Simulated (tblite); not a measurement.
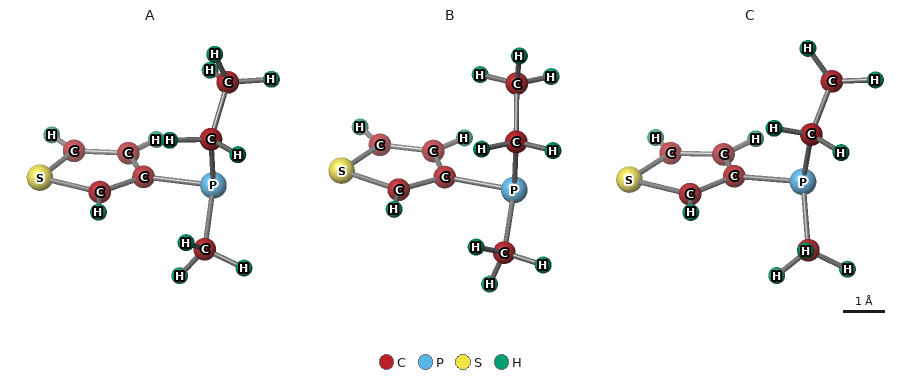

3 geometries from one relaxation of C7H11PS, in shuffled order. The picture is a ball-and-stick view, seen from a free direction.

Theory: tblite, GFN2-xTB geometry optimisation, gas phase. 

> Order the frames from highest to lowest energy.

C, A, B. They are steps 0, 40, 117, at +1.253 eV, +0.092 eV relative to the last. Over 117 geometry steps the energy falls by 1.253 eV. The largest move after the best rigid fit is that of an H atom, 1.30 Å. Largest moves by element: H 1.30 Å, S 0.46 Å, C 0.40 Å, P 0.38 Å. Some distances before and after: C–S 1.921 → 1.719 Å, C–C 1.349 → 1.422 Å, C–H 1.137 → 1.089 Å, C–S 1.673 → 1.721 Å. Among the angles between lasting bonds that change: C–P–C 110.3° → 97.8°, S–C–H 129.0° → 118.4°, C–P–C 106.7° → 97.7°. Groups turn about C–C by about 50°, C–P by about 35°, C–P by about 25°.
